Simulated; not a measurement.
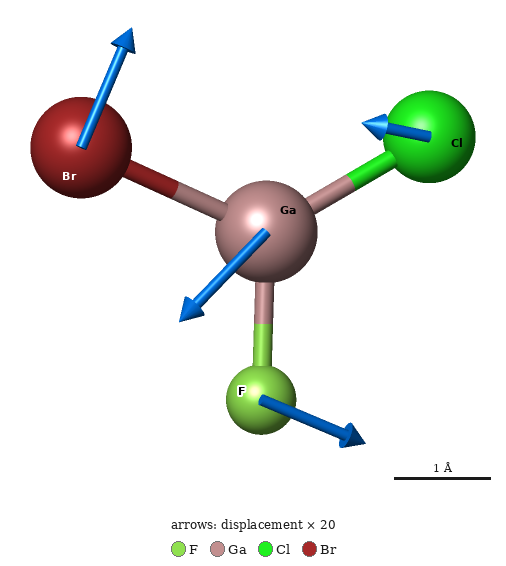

A relaxation of GaBrClF. The starting structure is drawn; blue arrows show the displacements, 20 times their true length. The two geometries are superimposed by the best rigid fit.

Style: ball-and-stick. Shown at a tilt.

The start comes from GFN2-xTB.

The calculation used RKS PBE0-D4/def2-TZVP.

The input:
```yaml
crystal:
  periodic: [false, false, false]
  atoms:
    - {symbol: F, position_ang: [-1.195510, -0.603880, 1.185120]}
    - {symbol: Ga, position_ang: [0.034420, -0.046040, 0.059560]}
    - {symbol: Cl, position_ang: [2.012430, -0.598850, 0.334960]}
    - {symbol: Br, position_ang: [-0.851340, 1.248770, -1.579640]}
basis:
  gaussian: {orbitals: def2-TZVP}
hamiltonian: {xc: pbe0, dispersion: d4}
relax: {f_tol: 0.005, max_steps: 150}
```

**Describe the change and its energy.**

Over 5 geometry steps the energy falls by 3.58 kJ/mol. The largest force component goes from 1.2 to 0.00052 eV/Å. The atom that moves furthest after the best rigid fit is Br4 (0.069 Å). Largest moves by element: Br 0.069 Å, Ga 0.068 Å, F 0.063 Å, Cl 0.039 Å. Some distances before and after: Ga2–Cl3 2.072 → 2.107 Å, F1–Ga2 1.758 → 1.735 Å, Ga2–Br4 2.269 → 2.246 Å. Among the angles between lasting bonds that change: F1–Ga2–Br4 111.7° → 118.6°, Cl3–Ga2–Br4 128.4° → 123.8°, F1–Ga2–Cl3 119.9° → 117.5°. The run took roughly 60 core-seconds on a shared host.
